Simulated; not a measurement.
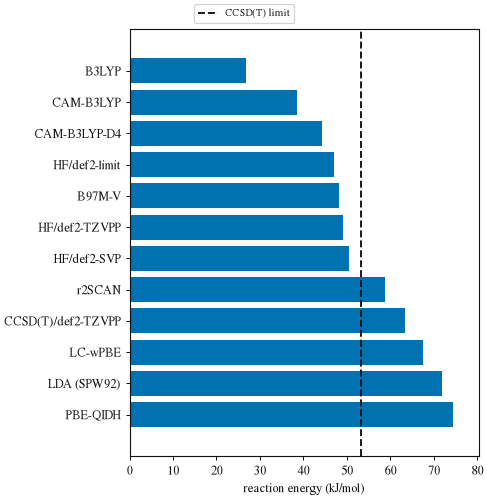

Electronic reaction energy of CH₆AlFGeO (C[O][GeH]([F])[AlH2]) → AlH₃ ([AlH3]) + CH₃FGeO (C[O][Ge][F]) [singlet] (SMILES in brackets) at several levels (functionals in def2-TZVPP unless a basis is named), isolated molecules at PBE0-D4 triple-zeta geometries, minima by their frequencies, no zero-point or thermal terms. The line is frozen-core CCSD(T) at the basis limit (MP2 extrapolated from triple and quadruple zeta, plus CCSD(T) less MP2 in a smaller set). PBE-QIDH holds a correlation term that converges slowly with the basis, so part of the distance to the limit is basis error. No dispersion term is added to B3LYP, CAM-B3LYP, r2SCAN, LC-wPBE and PBE-QIDH. The distance of HF/def2-SVP and CCSD(T)/def2-TZVPP to the limit includes basis error. The limit lies 10.1 kJ/mol from CCSD(T)/def2-TZVPP, so the line itself is uncertain by a part of that.

Which level comes closest to the line (CCSD(T) limit), and which misses most?

Closest HF/def2-SVP (50.6 kJ/mol), against 53.3 kJ/mol; farthest B3LYP (26.7 kJ/mol).

Give the values.

| level | kJ/mol | less CCSD(T) limit |
| --- | --- | --- |
| B3LYP | 26.7 | −26.6 |
| CAM-B3LYP | 38.5 | −14.7 |
| CAM-B3LYP-D4 | 44.2 | −9.0 |
| HF/def2-limit | 47.1 | −6.1 |
| B97M-V | 48.3 | −5.0 |
| HF/def2-TZVPP | 49.0 | −4.2 |
| HF/def2-SVP | 50.6 | −2.7 |
| r2SCAN | 58.7 | 5.5 |
| CCSD(T)/def2-TZVPP | 63.4 | 10.1 |
| LC-wPBE | 67.6 | 14.3 |
| LDA (SPW92) | 71.9 | 18.7 |
| PBE-QIDH | 74.4 | 21.1 |
| CCSD(T) limit | 53.3 | 0.0 |

Known limits of this run: no scalar relativity up to krypton; outer-core shells are correlated without core-valence functions, which makes the correlated values less sure; one conformer of each flexible molecule.
